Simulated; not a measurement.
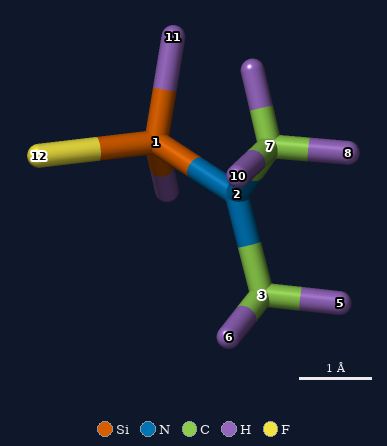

The structure as given in the input (stick view, seen at a tilt; atoms are numbered from 1 in the order of the input).

**Molecular dynamics, with input and output: C₂H₈FNSi (part 1 of 2)**

The run: molecular dynamics of C₂H₈FNSi. Method and program: RKS PBE0/6-31G.

It belongs to a series of runs on one base structure; here: dynamics from the start. Figures and captions count atoms from 1; the log counts them from 0 in places.

Input
```yaml
crystal:
  periodic: [false, false, false]
  atoms:
    - { symbol: Si, position_ang: [0.012176, -0.04889, 0.025974] }
    - { symbol: "N", position_ang: [0.033101, -0.087998, 1.767502] }
    - { symbol: C, position_ang: [-1.146464, -0.43329, 2.549088] }
    - { symbol: H, position_ang: [-1.899336, -0.901898, 1.908413] }
    - { symbol: H, position_ang: [-0.882121, -1.146449, 3.341871] }
    - { symbol: H, position_ang: [-1.601289, 0.449367, 3.022261] }
    - { symbol: C, position_ang: [1.148279, 0.436702, 2.543757] }
    - { symbol: H, position_ang: [1.437586, -0.278436, 3.326127] }
    - { symbol: H, position_ang: [2.01467, 0.599047, 1.895976] }
    - { symbol: H, position_ang: [0.900494, 1.391705, 3.029947] }
    - { symbol: H, position_ang: [1.42752, -0.172761, -0.443147] }
    - { symbol: F, position_ang: [-0.564759, 1.404647, -0.65924] }
    - { symbol: H, position_ang: [-0.939657, -1.105747, -0.438829] }
basis:
  gaussian: { orbitals: "6-31G" }
hamiltonian:
  xc: pbe0
md:
  timestep: 0.25
  n_steps: 100
  ensemble: nve
  temperature: 300.0
  initial_velocities: maxwell_boltzmann
  seed: 574132
```

Machine: 1 thread of Arm Neoverse V2, 24 GiB of memory available, shared host.

Launched with:
```bash
dft run input.yaml --threads 1 --pin off --max-ram 2048MiB --backend cpu --events-out ev --progress --plain --runs-dir out
```

What the program printed
```
Engine: dft, aarch64-unknown-linux-gnu
Functional definition: PBE0
  parameter a = 0.25
  parameter kappa = 0.804
  parameter beta = 0.06672455060314922
  exchange = (1 - a)*pbe_x(kappa = kappa, mu = beta*pi^2/3) + a*exact_x
  correlation = pbe_c(beta = beta)
938 factors; integrals over basis functions are off by at most 1.5e-4 eV
mean field evaluation 1: about -14271.1685 eV, gradient 5.3e1 eV
mean field evaluation 2: about -14264.0934 eV, gradient 7.8e1 eV
mean field evaluation 4: about -14277.0393 eV, gradient 3.3e0 eV
mean field evaluation 8: about -14277.0497 eV, gradient 1.4e-2 eV
mean field -14277.04971336 eV, -524.6718996341 hartree, gradient 7.9e-6 eV, S^2 0.000000; 0 other end points of the search recorded, 0 dependent functions left out
the calculation of the forces begins
reference -14277.04973800 eV, -524.6719005395 hartree; 25, 25 occupied and 40, 40 virtual orbitals, 938 factors
md step     0: t =     0.00 fs  T =   300.0 K  F+E_penalty+E_count = -14277.04971336 eV  E_kin = 0.426558 eV  conserved = -14276.62315536 eV  (24 SCF iters)
these checks for a lower state are left out or cut short: starts, cluster_reference, orbital_swaps, neighbouring_geometries, increment
938 factors; integrals over basis functions are off by at most 1.5e-4 eV
mean field evaluation 16: about -14277.0558 eV, gradient 5.4e-1 eV
mean field -14277.04628932 eV, -524.6717738029 hartree, gradient 3.5e-5 eV, S^2 0.000000; 0 other end points of the search recorded, 0 dependent functions left out
the calculation of the forces begins
reference -14277.04631396 eV, -524.6717747085 hartree; 25, 25 occupied and 40, 40 virtual orbitals, 938 factors
md step     1: t =     0.25 fs  T =   297.6 K  F+E_penalty+E_count = -14277.04628932 eV  E_kin = 0.423161 eV  conserved = -14276.62312783 eV  (25 SCF iters)
[... from here on the SCF iterations and repeated set-up lines of each step are left out, up to the last step ...]
md step     2: t =     0.50 fs  T =   290.7 K  F+E_penalty+E_count = -14277.03639051 eV  E_kin = 0.413316 eV  conserved = -14276.62307471 eV  (25 SCF iters)
md step     3: t =     0.75 fs  T =   279.8 K  F+E_penalty+E_count = -14277.02081567 eV  E_kin = 0.397814 eV  conserved = -14276.62300194 eV  (25 SCF iters)
md step     4: t =     1.00 fs  T =   265.7 K  F+E_penalty+E_count = -14277.00068177 eV  E_kin = 0.377766 eV  conserved = -14276.62291605 eV  (25 SCF iters)
md step     5: t =     1.25 fs  T =   249.3 K  F+E_penalty+E_count = -14276.97732131 eV  E_kin = 0.354497 eV  conserved = -14276.62282396 eV  (25 SCF iters)
md step     6: t =     1.50 fs  T =   231.7 K  F+E_penalty+E_count = -14276.95217726 eV  E_kin = 0.329446 eV  conserved = -14276.62273160 eV  (25 SCF iters)
md step     7: t =     1.75 fs  T =   213.8 K  F+E_penalty+E_count = -14276.92670609 eV  E_kin = 0.304062 eV  conserved = -14276.62264439 eV  (22 SCF iters)
md step     8: t =     2.00 fs  T =   196.7 K  F+E_penalty+E_count = -14276.90228987 eV  E_kin = 0.279723 eV  conserved = -14276.62256670 eV  (21 SCF iters)
md step     9: t =     2.25 fs  T =   181.2 K  F+E_penalty+E_count = -14276.88016278 eV  E_kin = 0.257661 eV  conserved = -14276.62250224 eV  (21 SCF iters)
md step    10: t =     2.50 fs  T =   168.0 K  F+E_penalty+E_count = -14276.86135107 eV  E_kin = 0.238897 eV  conserved = -14276.62245388 eV  (21 SCF iters)
md step    11: t =     2.75 fs  T =   157.7 K  F+E_penalty+E_count = -14276.84662734 eV  E_kin = 0.224204 eV  conserved = -14276.62242336 eV  (21 SCF iters)
md step    12: t =     3.00 fs  T =   150.6 K  F+E_penalty+E_count = -14276.83647958 eV  E_kin = 0.214068 eV  conserved = -14276.62241181 eV  (21 SCF iters)
md step    13: t =     3.25 fs  T =   146.8 K  F+E_penalty+E_count = -14276.83109332 eV  E_kin = 0.208674 eV  conserved = -14276.62241965 eV  (21 SCF iters)
md step    14: t =     3.50 fs  T =   146.2 K  F+E_penalty+E_count = -14276.83034632 eV  E_kin = 0.207900 eV  conserved = -14276.62244593 eV  (22 SCF iters)
md step    15: t =     3.75 fs  T =   148.6 K  F+E_penalty+E_count = -14276.83381854 eV  E_kin = 0.211329 eV  conserved = -14276.62248967 eV  (21 SCF iters)
md step    16: t =     4.00 fs  T =   153.5 K  F+E_penalty+E_count = -14276.84081286 eV  E_kin = 0.218264 eV  conserved = -14276.62254854 eV  (21 SCF iters)
md step    17: t =     4.25 fs  T =   160.2 K  F+E_penalty+E_count = -14276.85039182 eV  E_kin = 0.227772 eV  conserved = -14276.62261974 eV  (21 SCF iters)
md step    18: t =     4.50 fs  T =   167.9 K  F+E_penalty+E_count = -14276.86142715 eV  E_kin = 0.238728 eV  conserved = -14276.62269937 eV  (22 SCF iters)
md step    19: t =     4.75 fs  T =   175.7 K  F+E_penalty+E_count = -14276.87266441 eV  E_kin = 0.249882 eV  conserved = -14276.62278246 eV  (25 SCF iters)
md step    20: t =     5.00 fs  T =   182.8 K  F+E_penalty+E_count = -14276.88280216 eV  E_kin = 0.259938 eV  conserved = -14276.62286367 eV  (25 SCF iters)
md step    21: t =     5.25 fs  T =   188.2 K  F+E_penalty+E_count = -14276.89058174 eV  E_kin = 0.267645 eV  conserved = -14276.62293638 eV  (24 SCF iters)
md step    22: t =     5.50 fs  T =   191.2 K  F+E_penalty+E_count = -14276.89488821 eV  E_kin = 0.271894 eV  conserved = -14276.62299437 eV  (25 SCF iters)
md step    23: t =     5.75 fs  T =   191.2 K  F+E_penalty+E_count = -14276.89485225 eV  E_kin = 0.271821 eV  conserved = -14276.62303137 eV  (25 SCF iters)
md step    24: t =     6.00 fs  T =   187.7 K  F+E_penalty+E_count = -14276.88994748 eV  E_kin = 0.266906 eV  conserved = -14276.62304147 eV  (25 SCF iters)
md step    25: t =     6.25 fs  T =   180.8 K  F+E_penalty+E_count = -14276.88007409 eV  E_kin = 0.257053 eV  conserved = -14276.62302144 eV  (25 SCF iters)
md step    26: t =     6.50 fs  T =   170.7 K  F+E_penalty+E_count = -14276.86561130 eV  E_kin = 0.242641 eV  conserved = -14276.62297025 eV  (25 SCF iters)
md step    27: t =     6.75 fs  T =   157.9 K  F+E_penalty+E_count = -14276.84743092 eV  E_kin = 0.224541 eV  conserved = -14276.62288998 eV  (25 SCF iters)
md step    28: t =     7.00 fs  T =   143.5 K  F+E_penalty+E_count = -14276.82685913 eV  E_kin = 0.204073 eV  conserved = -14276.62278598 eV  (25 SCF iters)
md step    29: t =     7.25 fs  T =   128.6 K  F+E_penalty+E_count = -14276.80558293 eV  E_kin = 0.182915 eV  conserved = -14276.62266791 eV  (25 SCF iters)
md step    30: t =     7.50 fs  T =   114.6 K  F+E_penalty+E_count = -14276.78549962 eV  E_kin = 0.162952 eV  conserved = -14276.62254802 eV  (22 SCF iters)
md step    31: t =     7.75 fs  T =   102.7 K  F+E_penalty+E_count = -14276.76852425 eV  E_kin = 0.146084 eV  conserved = -14276.62243996 eV  (22 SCF iters)
md step    32: t =     8.00 fs  T =    94.3 K  F+E_penalty+E_count = -14276.75637514 eV  E_kin = 0.134018 eV  conserved = -14276.62235705 eV  (21 SCF iters)
md step    33: t =     8.25 fs  T =    90.1 K  F+E_penalty+E_count = -14276.75036602 eV  E_kin = 0.128056 eV  conserved = -14276.62231013 eV  (21 SCF iters)
md step    34: t =     8.50 fs  T =    90.7 K  F+E_penalty+E_count = -14276.75123726 eV  E_kin = 0.128931 eV  conserved = -14276.62230607 eV  (21 SCF iters)
md step    35: t =     8.75 fs  T =    96.1 K  F+E_penalty+E_count = -14276.75905228 eV  E_kin = 0.136706 eV  conserved = -14276.62234597 eV  (21 SCF iters)
md step    36: t =     9.00 fs  T =   106.0 K  F+E_penalty+E_count = -14276.77317982 eV  E_kin = 0.150754 eV  conserved = -14276.62242540 eV  (21 SCF iters)
md step    37: t =     9.25 fs  T =   119.4 K  F+E_penalty+E_count = -14276.79236335 eV  E_kin = 0.169829 eV  conserved = -14276.62253473 eV  (21 SCF iters)
md step    38: t =     9.50 fs  T =   135.2 K  F+E_penalty+E_count = -14276.81486839 eV  E_kin = 0.192207 eV  conserved = -14276.62266120 eV  (21 SCF iters)
md step    39: t =     9.75 fs  T =   151.8 K  F+E_penalty+E_count = -14276.83868152 eV  E_kin = 0.215891 eV  conserved = -14276.62279063 eV  (21 SCF iters)
md step    40: t =    10.00 fs  T =   168.0 K  F+E_penalty+E_count = -14276.86173167 eV  E_kin = 0.238822 eV  conserved = -14276.62290953 eV  (25 SCF iters)
md step    41: t =    10.25 fs  T =   182.2 K  F+E_penalty+E_count = -14276.88210132 eV  E_kin = 0.259094 eV  conserved = -14276.62300684 eV  (25 SCF iters)
md step    42: t =    10.50 fs  T =   193.5 K  F+E_penalty+E_count = -14276.89820203 eV  E_kin = 0.275127 eV  conserved = -14276.62307511 eV  (24 SCF iters)
md step    43: t =    10.75 fs  T =   201.0 K  F+E_penalty+E_count = -14276.90889668 eV  E_kin = 0.285786 eV  conserved = -14276.62311044 eV  (25 SCF iters)
md step    44: t =    11.00 fs  T =   204.3 K  F+E_penalty+E_count = -14276.91356339 eV  E_kin = 0.290451 eV  conserved = -14276.62311275 eV  (25 SCF iters)
md step    45: t =    11.25 fs  T =   203.3 K  F+E_penalty+E_count = -14276.91210220 eV  E_kin = 0.289017 eV  conserved = -14276.62308497 eV  (25 SCF iters)
md step    46: t =    11.50 fs  T =   198.2 K  F+E_penalty+E_count = -14276.90489391 eV  E_kin = 0.281862 eV  conserved = -14276.62303177 eV  (25 SCF iters)
md step    47: t =    11.75 fs  T =   189.7 K  F+E_penalty+E_count = -14276.89272573 eV  E_kin = 0.269766 eV  conserved = -14276.62295991 eV  (25 SCF iters)
md step    48: t =    12.00 fs  T =   178.5 K  F+E_penalty+E_count = -14276.87669259 eV  E_kin = 0.253817 eV  conserved = -14276.62287588 eV  (25 SCF iters)
md step    49: t =    12.25 fs  T =   165.5 K  F+E_penalty+E_count = -14276.85809197 eV  E_kin = 0.235305 eV  conserved = -14276.62278660 eV  (25 SCF iters)
md step    50: t =    12.50 fs  T =   151.6 K  F+E_penalty+E_count = -14276.83831695 eV  E_kin = 0.215619 eV  conserved = -14276.62269785 eV  (22 SCF iters)
md step    51: t =    12.75 fs  T =   137.9 K  F+E_penalty+E_count = -14276.81875914 eV  E_kin = 0.196144 eV  conserved = -14276.62261546 eV  (21 SCF iters)
md step    52: t =    13.00 fs  T =   125.3 K  F+E_penalty+E_count = -14276.80072068 eV  E_kin = 0.178177 eV  conserved = -14276.62254347 eV  (21 SCF iters)
md step    53: t =    13.25 fs  T =   114.5 K  F+E_penalty+E_count = -14276.78534361 eV  E_kin = 0.162858 eV  conserved = -14276.62248542 eV  (21 SCF iters)
md step    54: t =    13.50 fs  T =   106.3 K  F+E_penalty+E_count = -14276.77355252 eV  E_kin = 0.151109 eV  conserved = -14276.62244365 eV  (21 SCF iters)
md step    55: t =    13.75 fs  T =   101.0 K  F+E_penalty+E_count = -14276.76601351 eV  E_kin = 0.143594 eV  conserved = -14276.62241991 eV  (21 SCF iters)
md step    56: t =    14.00 fs  T =    98.9 K  F+E_penalty+E_count = -14276.76310645 eV  E_kin = 0.140692 eV  conserved = -14276.62241487 eV  (21 SCF iters)
md step    57: t =    14.25 fs  T =   100.2 K  F+E_penalty+E_count = -14276.76491210 eV  E_kin = 0.142483 eV  conserved = -14276.62242860 eV  (21 SCF iters)
md step    58: t =    14.50 fs  T =   104.6 K  F+E_penalty+E_count = -14276.77121143 eV  E_kin = 0.148751 eV  conserved = -14276.62246016 eV  (21 SCF iters)
md step    59: t =    14.75 fs  T =   111.8 K  F+E_penalty+E_count = -14276.78149906 eV  E_kin = 0.158991 eV  conserved = -14276.62250834 eV  (21 SCF iters)
md step    60: t =    15.00 fs  T =   121.3 K  F+E_penalty+E_count = -14276.79500771 eV  E_kin = 0.172437 eV  conserved = -14276.62257065 eV  (21 SCF iters)
md step    61: t =    15.25 fs  T =   132.3 K  F+E_penalty+E_count = -14276.81074760 eV  E_kin = 0.188104 eV  conserved = -14276.62264403 eV  (21 SCF iters)
md step    62: t =    15.50 fs  T =   144.1 K  F+E_penalty+E_count = -14276.82755798 eV  E_kin = 0.204833 eV  conserved = -14276.62272453 eV  (22 SCF iters)
md step    63: t =    15.75 fs  T =   155.7 K  F+E_penalty+E_count = -14276.84417226 eV  E_kin = 0.221365 eV  conserved = -14276.62280732 eV  (25 SCF iters)
md step    64: t =    16.00 fs  T =   166.3 K  F+E_penalty+E_count = -14276.85929540 eV  E_kin = 0.236409 eV  conserved = -14276.62288656 eV  (25 SCF iters)
md step    65: t =    16.25 fs  T =   174.9 K  F+E_penalty+E_count = -14276.87169355 eV  E_kin = 0.248736 eV  conserved = -14276.62295710 eV  (25 SCF iters)
md step    66: t =    16.50 fs  T =   180.9 K  F+E_penalty+E_count = -14276.88028703 eV  E_kin = 0.257275 eV  conserved = -14276.62301250 eV  (25 SCF iters)
md step    67: t =    16.75 fs  T =   183.7 K  F+E_penalty+E_count = -14276.88424842 eV  E_kin = 0.261202 eV  conserved = -14276.62304678 eV  (25 SCF iters)
md step    68: t =    17.00 fs  T =   182.9 K  F+E_penalty+E_count = -14276.88309278 eV  E_kin = 0.260038 eV  conserved = -14276.62305486 eV  (25 SCF iters)
md step    69: t =    17.25 fs  T =   178.4 K  F+E_penalty+E_count = -14276.87675274 eV  E_kin = 0.253719 eV  conserved = -14276.62303395 eV  (25 SCF iters)
md step    70: t =    17.50 fs  T =   170.7 K  F+E_penalty+E_count = -14276.86562392 eV  E_kin = 0.242641 eV  conserved = -14276.62298297 eV  (25 SCF iters)
md step    71: t =    17.75 fs  T =   160.1 K  F+E_penalty+E_count = -14276.85057420 eV  E_kin = 0.227670 eV  conserved = -14276.62290426 eV  (25 SCF iters)
md step    72: t =    18.00 fs  T =   147.8 K  F+E_penalty+E_count = -14276.83290331 eV  E_kin = 0.210100 eV  conserved = -14276.62280332 eV  (25 SCF iters)
md step    73: t =    18.25 fs  T =   134.7 K  F+E_penalty+E_count = -14276.81425105 eV  E_kin = 0.191562 eV  conserved = -14276.62268929 eV  (25 SCF iters)
md step    74: t =    18.50 fs  T =   122.3 K  F+E_penalty+E_count = -14276.79645381 eV  E_kin = 0.173880 eV  conserved = -14276.62257356 eV  (21 SCF iters)
md step    75: t =    18.75 fs  T =   111.8 K  F+E_penalty+E_count = -14276.78136305 eV  E_kin = 0.158894 eV  conserved = -14276.62246903 eV  (21 SCF iters)
md step    76: t =    19.00 fs  T =   104.3 K  F+E_penalty+E_count = -14276.77064316 eV  E_kin = 0.148255 eV  conserved = -14276.62238823 eV  (21 SCF iters)
md step    77: t =    19.25 fs  T =   100.7 K  F+E_penalty+E_count = -14276.76557631 eV  E_kin = 0.143235 eV  conserved = -14276.62234161 eV  (21 SCF iters)
md step    78: t =    19.50 fs  T =   101.7 K  F+E_penalty+E_count = -14276.76690188 eV  E_kin = 0.144567 eV  conserved = -14276.62233532 eV  (21 SCF iters)
md step    79: t =    19.75 fs  T =   107.1 K  F+E_penalty+E_count = -14276.77471828 eV  E_kin = 0.152347 eV  conserved = -14276.62237085 eV  (21 SCF iters)
md step    80: t =    20.00 fs  T =   116.8 K  F+E_penalty+E_count = -14276.78846171 eV  E_kin = 0.166017 eV  conserved = -14276.62244431 eV  (21 SCF iters)
md step    81: t =    20.25 fs  T =   129.7 K  F+E_penalty+E_count = -14276.80696765 eV  E_kin = 0.184421 eV  conserved = -14276.62254693 eV  (21 SCF iters)
md step    82: t =    20.50 fs  T =   144.8 K  F+E_penalty+E_count = -14276.82860556 eV  E_kin = 0.205939 eV  conserved = -14276.62266679 eV  (21 SCF iters)
md step    83: t =    20.75 fs  T =   160.8 K  F+E_penalty+E_count = -14276.85146461 eV  E_kin = 0.228674 eV  conserved = -14276.62279053 eV  (21 SCF iters)
md step    84: t =    21.00 fs  T =   176.3 K  F+E_penalty+E_count = -14276.87356262 eV  E_kin = 0.250657 eV  conserved = -14276.62290535 eV  (25 SCF iters)
md step    85: t =    21.25 fs  T =   189.9 K  F+E_penalty+E_count = -14276.89304841 eV  E_kin = 0.270048 eV  conserved = -14276.62300036 eV  (25 SCF iters)
md step    86: t =    21.50 fs  T =   200.7 K  F+E_penalty+E_count = -14276.90837300 eV  E_kin = 0.285305 eV  conserved = -14276.62306776 eV  (25 SCF iters)
md step    87: t =    21.75 fs  T =   207.7 K  F+E_penalty+E_count = -14276.91841313 eV  E_kin = 0.295309 eV  conserved = -14276.62310375 eV  (25 SCF iters)
md step    88: t =    22.00 fs  T =   210.6 K  F+E_penalty+E_count = -14276.92253763 eV  E_kin = 0.299430 eV  conserved = -14276.62310755 eV  (25 SCF iters)
md step    89: t =    22.25 fs  T =   209.3 K  F+E_penalty+E_count = -14276.92062159 eV  E_kin = 0.297540 eV  conserved = -14276.62308193 eV  (25 SCF iters)
md step    90: t =    22.50 fs  T =   203.9 K  F+E_penalty+E_count = -14276.91301106 eV  E_kin = 0.289980 eV  conserved = -14276.62303094 eV  (25 SCF iters)
```

The PBE0/6-31G dynamics run behind this (13 atoms in its input) took 6.1 min of wall time on one thread of Arm Neoverse V2. The machine was shared, and the program was a development build.
